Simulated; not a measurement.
# Lattice vibrations of WSeS along high-symmetry lines

A single layer of WSeS with a hexagonal cell, 3.2 Å from its lowest to its highest nuclei, with a = 3.207 Å in the plane. The phonons were computed with PBEsol by linear response on a 6 × 6 × 1 mesh of wavevectors. The density of states beside it is slightly smoothed.

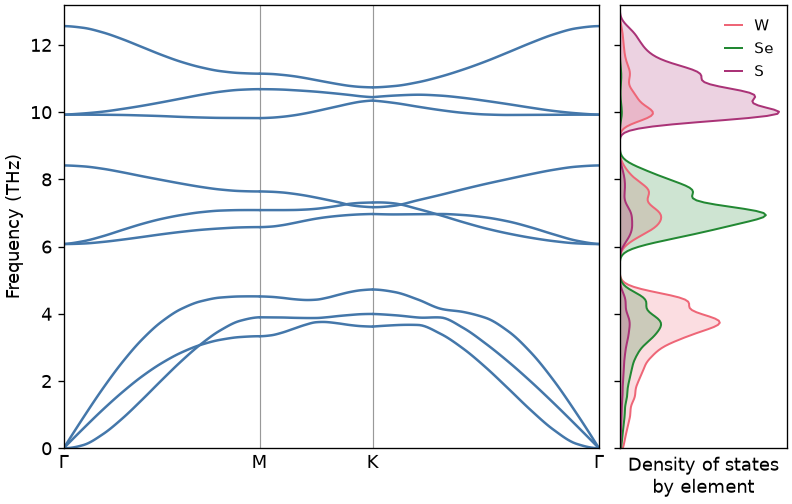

With three atoms in the primitive cell there are nine branches, three of them acoustic. Between 8.41 and 9.82 THz there are no modes; this gap parts the lower 6 branches from the upper 3. Half of the modes lie below 7.02 THz. At 300 K the thermal energy kT corresponds to 6.25 THz; the harmonic heat capacity then reaches 89 % of the classical 3R per mole of atoms.

```
point                                        frequencies (THz)
    Γ             0.00 (3×), 6.07 (2×), 8.41, 9.92 (2×), 12.56
    M   3.33, 3.89, 4.51, 6.58, 7.08, 7.64, 9.82, 10.68, 11.14
    K  3.62, 3.99, 4.72, 6.97, 7.17, 7.31, 10.34, 10.44, 10.74
```

Measured cost: 8.4 min on 8 threads of Arm Neoverse V1, shared host (DFPT phonons, PBEsol, WSeS, 3 atoms, k-mesh 12×12×1, cutoff 420 eV, q-mesh 6×6×1).
